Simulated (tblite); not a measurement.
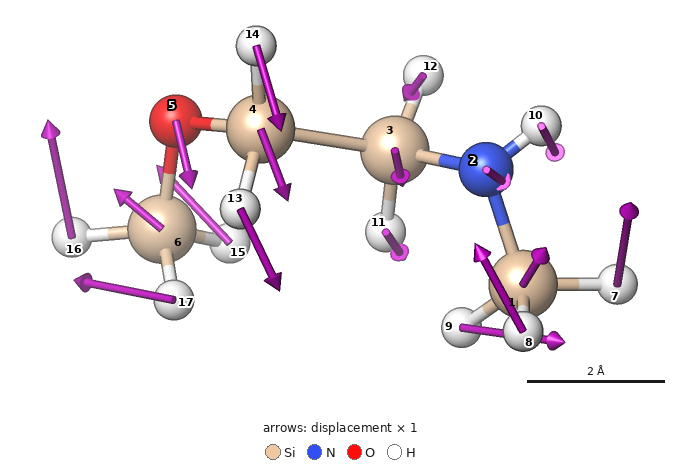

This is a relaxation of Si$_{4}$NH$_{11}$O. The starting structure is drawn; purple arrows show the displacements, at their true length. The two geometries are superimposed by the best rigid fit.

Style: ball-and-stick. Shown at a tilt.

Level of theory: GFN2-xTB geometry optimisation, gas phase (tblite). 

Which element moves most?

Hydrogen: up to 2.13 Å, against 1.15 Å for silicon.

Describe the change and its energy.

Over 285 geometry steps the energy falls by 35.5 kcal/mol. The atom that moves furthest after the best rigid fit is H7 (2.13 Å). By element the largest moves are H 2.13 Å, Si 1.15 Å, O 1.10 Å, N 0.99 Å. Near-neighbour distances that change, for instance: Si4–Si6 2.747 → 3.212 Å, Si1–Si3 2.846 → 3.161 Å, O5–Si6 1.720 → 1.613 Å, Si3–Si4 2.204 → 2.292 Å. Among the angles between lasting bonds that change: Si4–O5–Si6 106.5° → 164.5°, Si1–N2–Si3 105.3° → 131.2°, Si4–Si3–H11 106.8° → 114.5°.

The GFN2-xTB geometry optimisation behind this (17 atoms in its input) took 4.3 s on one thread of Arm Neoverse N1, with a peak memory of 0.18 GiB. The host was shared, so the time is rough.
